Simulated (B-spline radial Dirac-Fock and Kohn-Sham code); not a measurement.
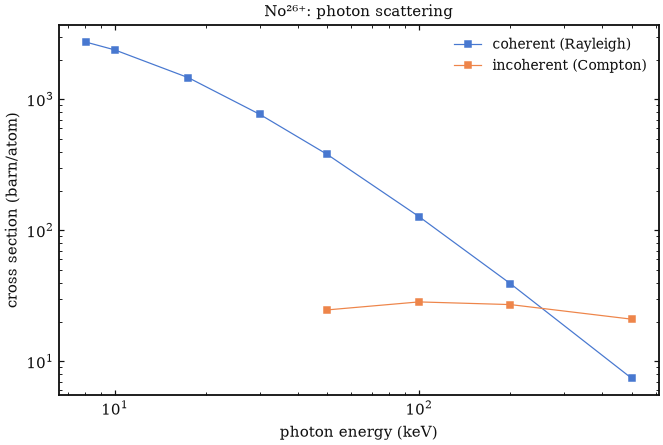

Coherent and incoherent photon scattering cross sections against photon energy, computed at the marked points and joined by straight lines. It refers to No²⁶⁺ in the configuration [Xe] 4f14 5d8. Method: Thomson × f² and Klein–Nishina × S on Dirac–Fock densities, without anomalous dispersion (computed with a B-spline radial code).

Summarise the result.

Coherent scattering falls from 2740 b at 8.05 keV to 7.45 b at 500 keV. Incoherent scattering is largest at 100 keV among the points computed (28.5 b), and it overtakes the coherent part between 200 keV and 500 keV.
